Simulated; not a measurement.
## Geometry relaxation of GaP (part 1 of 2)

GaP (slab, 4 atoms in the cell), computed with DFT PBE+D3(BJ), scalar-relativistic, plane waves, PAW, no spin polarisation.

The input holds or restrains some coordinates. Forces given for the steps count only the free coordinates. Figures and captions count atoms from 1; the log counts them from 0 in places.

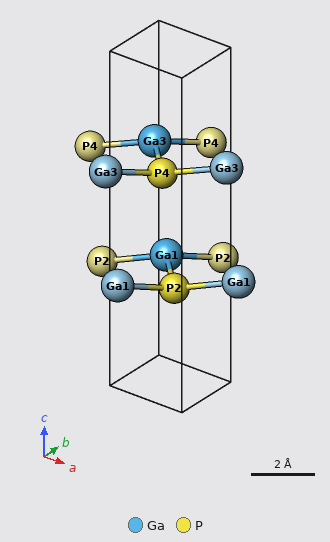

The starting structure (ball-and-stick view of the cell of the calculation, with the vacuum cut short, seen slightly off an axis; neighbours outside the cell are drawn fainter; atoms are numbered from 1 in the order of the input). An atom can appear more than once, as a periodic image. Near neighbours in the periodic cell (some may lie outside the picture): Ga has 3 P at 2.28 to 2.29 Å; P has 3 Ga at 2.28 to 2.29 Å.

## Input file
```yaml
crystal:
  lattice:
    - [3.8810983029, 0.0, 0.0]
    - [-1.9405491515, 3.3611297249, 0.0]
    - [0.0, 0.0, 18.2908062858]
  atoms:
    - { symbol: Ga, position: [0.3333333333, 0.6666666667, 0.2716661749] }
    - { symbol: P, position: [0.6666666667, 0.3333333333, 0.2460252397] }
    - { symbol: Ga, position: [0.1666666667, 1.6666666667, 0.4704250505] }
    - { symbol: P, position: [0.5, 1.3333333333, 0.446697465] }
basis:
  ecutwfc: 420
kpoints:
  mp_grid: { grid: [9, 9, 1] }
hamiltonian:
  xc: pbe
  dispersion: d3bj
scf:
  occupations: { method: gaussian, width: 0.05 }
output:
  forces: true
  eigenvalues: true
relax:
  adjacent_minimum: "off"
  f_tol: 0.003
  max_steps: 20
  constraints: [{ site: 1 }, { sites: [0, 2, 3], fix: xy }]
efield:
  axis: 3
  dipole_correction: true
  ramp_width: 0.04
```

Command:
```bash
dft run input.yaml --threads 1 --pin off --max-ram 3072MiB --backend cpu --events-out ev --progress --plain --runs-dir out
```

## The program's output
```
Engine: dft, x86_64-unknown-linux-gnu
Pseudopotentials: kind: paw
Pseudopotential: Ga, paw, valence charge 13, recommended cutoff 420 eV (normal), Ga.paw
Pseudopotential: P, paw, valence charge 5, recommended cutoff 420 eV (normal), P.paw
Functional definition: PBE
  parameter kappa = 0.804
  parameter beta = 0.06672455060314922
  exchange = pbe_x(kappa = kappa, mu = beta*pi^2/3)
  correlation = pbe_c(beta = beta)
Crystal: 4 atoms, lattice volume = 238.601 Å³
Basis set: ecut = 420 eV, 4729 PW (Γ), exchange–correlation on 54×54×250 points (8 copies of the dense FFT grid, shifted against one another)
Bands: 22, of which v1, the nominal top of the filled ones, is band 18 counted from 1 (17 counted from 0)
Symmetry: 1 space group operations
Space group: P1 (ITA 1), of the structure as read, at distance tolerance 6.2e-5 Å
k-points: 41 of 81 (time reversal used)
Non-local potential: Ga, projectors of the file, l = 0: 2, l = 1: 2, l = 2: 3, l = 3: 1
Non-local potential: P, projectors of the file, l = 0: 2, l = 1: 2, l = 2: 2
PAW form: soft (Blöchl's): semilocal exchange-correlation on the pseudo side does not see the compensation charge
PAW one-centre angular grid: Ga, 590 points (default); XC on 64 Gauss nodes
PAW one-centre angular grid: P, 110 points (default); XC on 64 Gauss nodes
Initial density: superposition of atomic densities (neutral atoms: chi_scale 0, normalization atom), corrected by the library's trained network
Initial wavefunctions: pseudopotential atomic-orbital guess
Functional: x = pbe(κ = 0.804, μ = 0.2195149727645171), c = pbe(β = 0.06672455060314922)
SCF iter   1: F=—  HF=-9077.985403 eV  |F-HF|=—  |Δ(HF+E_count)|=         —  Δρ=2.26e-3  dr2=4.41e-2  ethr=1.77e-3  p=0.092 e·Å  D=6.96e-2 V/Å  ΔV_dip=-1.27 eV  dr2_dipole=4.94e-3  V_vac-E_F(+/−)=3.65/4.93 eV  ⟨swp⟩=8.8  Hψ=5671  notcnv=0
efield: sawtooth ramp at fractional position 0.8382 (placed from the atoms, in the widest stretch of the axis that holds none; the zero of the levels goes with the place), width 0.0400; the density the first Hamiltonian is built on has a dipole p = 0.092 e·Å; the dipole correction subtracts the counter field D = 6.96e-2 V/Å, which shifts the + side's vacuum level by -1.27 eV against the − side's; the planar-averaged density in the ramp window peaks in size at 1.1e-4 e/Å³
preconditioner: auto → Resta (q_TF=auto, 1.991 Å⁻¹)  ε∞=2.2  [insulator: Δε(μ)=0.757 eV  Ē_g=13.250 eV  σ=0.050 eV  W_gap=1.00  n_scr=28 (ndim 8)  ℏωp=14.4 eV  f_vac=0.570  D(μ)=0.00/eV (n_scr^D=0)  ε∞_Penn≈2.2  vacuum switching on, ρ_ref=1.3e-2 e/Å³]
SCF iter   2: F=—  HF=-9077.976144 eV  |F-HF|=—  |Δ(HF+E_count)|=   9.26e-3  Δρ=1.42e-3  dr2=1.14e-2  ethr=1.22e-4  p=0.125 e·Å  D=9.45e-2 V/Å  ΔV_dip=-1.73 eV  dr2_dipole=1.97e-3  V_vac-E_F(+/−)=3.57/5.30 eV  ⟨swp⟩=3.8  Hψ=2084  notcnv=0
SCF iter   3: F=—  HF=-9077.974884 eV  |F-HF|=—  |Δ(HF+E_count)|=   1.26e-3  Δρ=6.14e-4  dr2=2.16e-3  ethr=3.17e-5  p=0.112 e·Å  D=8.51e-2 V/Å  ΔV_dip=-1.56 eV  dr2_dipole=3.75e-4  V_vac-E_F(+/−)=3.68/5.24 eV  ⟨swp⟩=2.1  Hψ=1217  notcnv=0
SCF iter   4: F=—  HF=-9077.975214 eV  |F-HF|=—  |Δ(HF+E_count)|=   3.30e-4  Δρ=3.27e-4  dr2=8.52e-4  ethr=5.99e-6  p=0.120 e·Å  D=9.08e-2 V/Å  ΔV_dip=-1.66 eV  dr2_dipole=7.41e-5  V_vac-E_F(+/−)=3.65/5.31 eV  ⟨swp⟩=3.0  Hψ=1733  notcnv=0
SCF iter   5: F=—  HF=-9077.975214 eV  |F-HF|=—  |Δ(HF+E_count)|=   3.73e-7  Δρ=1.24e-4  dr2=5.07e-5  ethr=2.37e-6  p=0.118 e·Å  D=8.98e-2 V/Å  ΔV_dip=-1.64 eV  dr2_dipole=8.87e-8  V_vac-E_F(+/−)=3.68/5.32 eV  ⟨swp⟩=2.0  Hψ=1122  notcnv=0
SCF iter   6: F=—  HF=-9077.975243 eV  |F-HF|=—  |Δ(HF+E_count)|=   2.99e-5  Δρ=3.28e-5  dr2=2.91e-6  ethr=1.41e-7  p=0.118 e·Å  D=8.96e-2 V/Å  ΔV_dip=-1.64 eV  dr2_dipole=3.63e-9  V_vac-E_F(+/−)=3.69/5.33 eV  ⟨swp⟩=2.7  Hψ=1528  notcnv=0
SCF iter   7: F=—  HF=-9077.975247 eV  |F-HF|=—  |Δ(HF+E_count)|=   3.15e-6  Δρ=1.43e-5  dr2=5.66e-7  ethr=8.08e-9  p=0.118 e·Å  D=8.95e-2 V/Å  ΔV_dip=-1.64 eV  dr2_dipole=1.62e-8  V_vac-E_F(+/−)=3.69/5.33 eV  ⟨swp⟩=2.0  Hψ=1435  notcnv=0
SCF iter   8: F=-9077.975247 eV  HF=-9077.975247 eV  |F-HF|=1.68e-7  |Δ(HF+E_count)|=   1.99e-7  Δρ=3.55e-6  dr2=3.24e-8  ethr=6.25e-10  p=0.118 e·Å  D=8.94e-2 V/Å  ΔV_dip=-1.64 eV  dr2_dipole=3.58e-9  V_vac-E_F(+/−)=3.69/5.33 eV  ⟨swp⟩=7.8  Hψ=4766  notcnv=0
SCF 1 converged in 8 iterations: F = -9077.975247 eV  dr2 = 3.24e-8
  greatest PAW one-centre occupation: 0.995 electrons in one spin orbital (limit 2), on the Ga atom at site 2 (counted from 0), in its partial waves of l = 2
relax step   1: F+E_penalty+E_count = -9077.97524691 eV  Δ(F+E_penalty+E_count) = +0.000e0 eV  max|allowed force component| = 1.534e-1 eV/Å  Δτ_max = 0.0000 Å  (8 SCF iters, dr2 threshold 2.25e-7 eV, accepted)
Initial density: handed on by an earlier stage of this run
Initial wavefunctions: those handed on with the density
iter 1 solved again at ethr=1.90e-4 eV; its pass at ethr=3.10e-3 eV (dr2=6.85e-2 eV) is discarded
SCF iter   1: F=—  HF=-9078.022585 eV  |F-HF|=—  |Δ(HF+E_count)|=         —  Δρ=6.08e-3  dr2=7.21e-2  ethr=1.90e-4  p=0.118 e·Å  D=8.94e-2 V/Å  ΔV_dip=-1.64 eV  dr2_dipole=2.54e-3  V_vac-E_F(+/−)=3.69/5.33 eV  ⟨swp⟩=2.0  Hψ=4837  notcnv=0
efield: sawtooth ramp at fractional position 0.8382 (handed on by an earlier solve), width 0.0400; the density the first Hamiltonian is built on has a dipole p = 0.118 e·Å; the dipole correction subtracts the counter field D = 8.94e-2 V/Å, which shifts the + side's vacuum level by -1.64 eV against the − side's; the planar-averaged density in the ramp window peaks in size at 5.8e-6 e/Å³
preconditioner: auto → Resta (q_TF=auto, 1.991 Å⁻¹)  ε∞=2.2  [insulator: Δε(μ)=0.736 eV  Ē_g=13.256 eV  σ=0.050 eV  W_gap=1.00  n_scr=28 (ndim 8)  ℏωp=14.4 eV  f_vac=0.557  D(μ)=0.00/eV (n_scr^D=0)  ε∞_Penn≈2.2  vacuum switching on, ρ_ref=1.3e-2 e/Å³]
SCF iter   2: F=—  HF=-9078.015436 eV  |F-HF|=—  |Δ(HF+E_count)|=   7.15e-3  Δρ=2.86e-3  dr2=1.24e-2  ethr=1.90e-4  p=0.100 e·Å  D=7.57e-2 V/Å  ΔV_dip=-1.38 eV  dr2_dipole=1.86e-3  V_vac-E_F(+/−)=3.86/5.25 eV  ⟨swp⟩=3.4  Hψ=1675  notcnv=0
SCF iter   3: F=—  HF=-9078.015830 eV  |F-HF|=—  |Δ(HF+E_count)|=   3.94e-4  Δρ=1.46e-3  dr2=3.36e-3  ethr=3.46e-5  p=0.119 e·Å  D=9.04e-2 V/Å  ΔV_dip=-1.65 eV  dr2_dipole=1.90e-4  V_vac-E_F(+/−)=3.65/5.31 eV  ⟨swp⟩=2.1  Hψ=1272  notcnv=0
SCF iter   4: F=—  HF=-9078.016577 eV  |F-HF|=—  |Δ(HF+E_count)|=   7.47e-4  Δρ=2.97e-4  dr2=4.26e-4  ethr=9.34e-6  p=0.116 e·Å  D=8.83e-2 V/Å  ΔV_dip=-1.61 eV  dr2_dipole=1.26e-4  V_vac-E_F(+/−)=3.64/5.26 eV  ⟨swp⟩=2.6  Hψ=1824  notcnv=0
SCF iter   5: F=—  HF=-9078.016567 eV  |F-HF|=—  |Δ(HF+E_count)|=   1.01e-5  Δρ=1.27e-4  dr2=6.32e-5  ethr=1.18e-6  p=0.120 e·Å  D=9.13e-2 V/Å  ΔV_dip=-1.67 eV  dr2_dipole=9.59e-6  V_vac-E_F(+/−)=3.62/5.29 eV  ⟨swp⟩=2.3  Hψ=1309  notcnv=0
SCF iter   6: F=—  HF=-9078.016574 eV  |F-HF|=—  |Δ(HF+E_count)|=   7.37e-6  Δρ=4.22e-5  dr2=3.55e-6  ethr=1.76e-7  p=0.120 e·Å  D=9.07e-2 V/Å  ΔV_dip=-1.66 eV  dr2_dipole=5.29e-8  V_vac-E_F(+/−)=3.62/5.28 eV  ⟨swp⟩=2.6  Hψ=1382  notcnv=0
SCF iter   7: F=-9078.016577 eV  HF=-9078.016577 eV  |F-HF|=1.01e-7  |Δ(HF+E_count)|=   2.78e-6  Δρ=1.64e-5  dr2=4.99e-7  ethr=4.09e-9  p=0.120 e·Å  D=9.07e-2 V/Å  ΔV_dip=-1.66 eV  dr2_dipole=1.01e-8  V_vac-E_F(+/−)=3.62/5.28 eV  ⟨swp⟩=8.1  Hψ=4693  notcnv=0
SCF 2 converged in 7 iterations: F = -9078.016577 eV  dr2 = 4.99e-7
relax step   2: F+E_penalty+E_count = -9078.01657670 eV  Δ(F+E_penalty+E_count) = -4.133e-2 eV  max|allowed force component| = 8.964e-2 eV/Å  Δτ_max = 0.1950 Å  (7 SCF iters, dr2 threshold 1.47e-6 eV, accepted)
SCF iter   1: F=—  HF=-9078.039982 eV  |F-HF|=—  |Δ(HF+E_count)|=         —  Δρ=5.90e-3  dr2=7.25e-2  ethr=1.94e-3  p=0.120 e·Å  D=9.07e-2 V/Å  ΔV_dip=-1.66 eV  dr2_dipole=3.55e-3  V_vac-E_F(+/−)=3.66/5.32 eV  ⟨swp⟩=6.0  Hψ=3747  notcnv=0
efield: sawtooth ramp at fractional position 0.8382 (handed on by an earlier solve), width 0.0400; the density the first Hamiltonian is built on has a dipole p = 0.120 e·Å; the dipole correction subtracts the counter field D = 9.07e-2 V/Å, which shifts the + side's vacuum level by -1.66 eV against the − side's; the planar-averaged density in the ramp window peaks in size at 5.1e-6 e/Å³
preconditioner: auto → Resta (q_TF=auto, 1.991 Å⁻¹)  ε∞=2.2  [insulator: Δε(μ)=0.769 eV  Ē_g=13.270 eV  σ=0.050 eV  W_gap=1.00  n_scr=28 (ndim 8)  ℏωp=14.4 eV  f_vac=0.548  D(μ)=0.00/eV (n_scr^D=0)  ε∞_Penn≈2.2  vacuum switching on, ρ_ref=1.3e-2 e/Å³]
SCF iter   2: F=—  HF=-9078.032469 eV  |F-HF|=—  |Δ(HF+E_count)|=   7.51e-3  Δρ=2.77e-3  dr2=1.16e-2  ethr=2.01e-4  p=0.098 e·Å  D=7.41e-2 V/Å  ΔV_dip=-1.35 eV  dr2_dipole=1.62e-3  V_vac-E_F(+/−)=3.87/5.22 eV  ⟨swp⟩=3.2  Hψ=1825  notcnv=0
SCF iter   3: F=—  HF=-9078.032917 eV  |F-HF|=—  |Δ(HF+E_count)|=   4.48e-4  Δρ=1.45e-3  dr2=2.96e-3  ethr=3.22e-5  p=0.115 e·Å  D=8.74e-2 V/Å  ΔV_dip=-1.60 eV  dr2_dipole=6.44e-5  V_vac-E_F(+/−)=3.68/5.28 eV  ⟨swp⟩=2.1  Hψ=1331  notcnv=0
SCF iter   4: F=—  HF=-9078.033787 eV  |F-HF|=—  |Δ(HF+E_count)|=   8.70e-4  Δρ=2.46e-4  dr2=2.33e-4  ethr=8.22e-6  p=0.115 e·Å  D=8.73e-2 V/Å  ΔV_dip=-1.60 eV  dr2_dipole=6.64e-5  V_vac-E_F(+/−)=3.65/5.24 eV  ⟨swp⟩=2.3  Hψ=1772  notcnv=0
SCF iter   5: F=—  HF=-9078.033802 eV  |F-HF|=—  |Δ(HF+E_count)|=   1.56e-5  Δρ=9.86e-5  dr2=5.22e-5  ethr=6.46e-7  p=0.118 e·Å  D=8.97e-2 V/Å  ΔV_dip=-1.64 eV  dr2_dipole=9.47e-6  V_vac-E_F(+/−)=3.62/5.27 eV  ⟨swp⟩=3.3  Hψ=1820  notcnv=0
SCF iter   6: F=—  HF=-9078.033802 eV  |F-HF|=—  |Δ(HF+E_count)|=   3.12e-7  Δρ=3.58e-5  dr2=2.68e-6  ethr=1.45e-7  p=0.118 e·Å  D=8.92e-2 V/Å  ΔV_dip=-1.63 eV  dr2_dipole=9.30e-8  V_vac-E_F(+/−)=3.63/5.26 eV  ⟨swp⟩=2.0  Hψ=1061  notcnv=0
SCF iter   7: F=-9078.033805 eV  HF=-9078.033805 eV  |F-HF|=1.68e-7  |Δ(HF+E_count)|=   2.44e-6  Δρ=1.32e-5  dr2=3.64e-7  ethr=1.40e-9  p=0.118 e·Å  D=8.91e-2 V/Å  ΔV_dip=-1.63 eV  dr2_dipole=9.26e-9  V_vac-E_F(+/−)=3.63/5.26 eV  ⟨swp⟩=8.3  Hψ=4874  notcnv=0
SCF 3 converged in 7 iterations: F = -9078.033805 eV  dr2 = 3.64e-7
relax step   3: F+E_penalty+E_count = -9078.03380474 eV  Δ(F+E_penalty+E_count) = -1.723e-2 eV  max|allowed force component| = 3.025e-2 eV/Å  Δτ_max = 0.1967 Å  (7 SCF iters, dr2 threshold 5.02e-7 eV, accepted)
SCF iter   1: F=—  HF=-9078.037208 eV  |F-HF|=—  |Δ(HF+E_count)|=         —  Δρ=2.51e-3  dr2=1.56e-2  ethr=4.12e-4  p=0.118 e·Å  D=8.91e-2 V/Å  ΔV_dip=-1.63 eV  dr2_dipole=7.60e-4  V_vac-E_F(+/−)=3.67/5.30 eV  ⟨swp⟩=4.5  Hψ=3135  notcnv=0
efield: sawtooth ramp at fractional position 0.8382 (handed on by an earlier solve), width 0.0400; the density the first Hamiltonian is built on has a dipole p = 0.118 e·Å; the dipole correction subtracts the counter field D = 8.91e-2 V/Å, which shifts the + side's vacuum level by -1.63 eV against the − side's; the planar-averaged density in the ramp window peaks in size at 9.0e-6 e/Å³
preconditioner: auto → Resta (q_TF=auto, 1.991 Å⁻¹)  ε∞=2.2  [insulator: Δε(μ)=0.807 eV  Ē_g=13.257 eV  σ=0.050 eV  W_gap=1.00  n_scr=28 (ndim 8)  ℏωp=14.4 eV  f_vac=0.545  D(μ)=0.00/eV (n_scr^D=0)  ε∞_Penn≈2.2  vacuum switching on, ρ_ref=1.3e-2 e/Å³]
SCF iter   2: F=—  HF=-9078.035133 eV  |F-HF|=—  |Δ(HF+E_count)|=   2.07e-3  Δρ=1.17e-3  dr2=2.07e-3  ethr=4.34e-5  p=0.107 e·Å  D=8.14e-2 V/Å  ΔV_dip=-1.49 eV  dr2_dipole=3.47e-4  V_vac-E_F(+/−)=3.77/5.26 eV  ⟨swp⟩=2.8  Hψ=1828  notcnv=0
SCF iter   3: F=—  HF=-9078.035208 eV  |F-HF|=—  |Δ(HF+E_count)|=   7.50e-5  Δρ=6.18e-4  dr2=5.52e-4  ethr=5.74e-6  p=0.116 e·Å  D=8.76e-2 V/Å  ΔV_dip=-1.60 eV  dr2_dipole=5.55e-6  V_vac-E_F(+/−)=3.69/5.30 eV  ⟨swp⟩=2.0  Hψ=1099  notcnv=0
SCF iter   4: F=—  HF=-9078.035368 eV  |F-HF|=—  |Δ(HF+E_count)|=   1.60e-4  Δρ=1.05e-4  dr2=4.51e-5  ethr=1.53e-6  p=0.116 e·Å  D=8.80e-2 V/Å  ΔV_dip=-1.61 eV  dr2_dipole=1.29e-5  V_vac-E_F(+/−)=3.68/5.29 eV  ⟨swp⟩=2.4  Hψ=1614  notcnv=0
SCF iter   5: F=—  HF=-9078.035357 eV  |F-HF|=—  |Δ(HF+E_count)|=   1.14e-5  Δρ=4.28e-5  dr2=9.16e-6  ethr=1.25e-7  p=0.117 e·Å  D=8.91e-2 V/Å  ΔV_dip=-1.63 eV  dr2_dipole=1.55e-6  V_vac-E_F(+/−)=3.67/5.30 eV  ⟨swp⟩=2.2  Hψ=1650  notcnv=0
SCF iter   6: F=—  HF=-9078.035356 eV  |F-HF|=—  |Δ(HF+E_count)|=   2.30e-7  Δρ=1.52e-5  dr2=4.57e-7  ethr=2.54e-8  p=0.117 e·Å  D=8.88e-2 V/Å  ΔV_dip=-1.63 eV  dr2_dipole=1.45e-8  V_vac-E_F(+/−)=3.67/5.30 eV  ⟨swp⟩=3.4  Hψ=1490  notcnv=0
SCF iter   7: F=-9078.035357 eV  HF=-9078.035357 eV  |F-HF|=4.38e-8  |Δ(HF+E_count)|=   4.07e-7  Δρ=5.38e-6  dr2=7.93e-8  ethr=2.89e-10  p=0.117 e·Å  D=8.88e-2 V/Å  ΔV_dip=-1.62 eV  dr2_dipole=6.12e-9  V_vac-E_F(+/−)=3.67/5.30 eV  ⟨swp⟩=7.8  Hψ=4812  notcnv=0
SCF 4 converged in 7 iterations: F = -9078.035357 eV  dr2 = 7.93e-8
relax step   4: F+E_penalty+E_count = -9078.03535679 eV  Δ(F+E_penalty+E_count) = -1.552e-3 eV  max|allowed force component| = 3.836e-2 eV/Å  Δτ_max = 0.1008 Å  (7 SCF iters, dr2 threshold 1.04e-7 eV, accepted)
```

Timing: the PBE+D3(BJ) relaxation behind this (4 atoms in its input) took 56 s of wall time on one thread of AMD EPYC 9R45 (Zen 5), with a peak memory of 0.57 GiB. The host was shared, and the program was a development build.
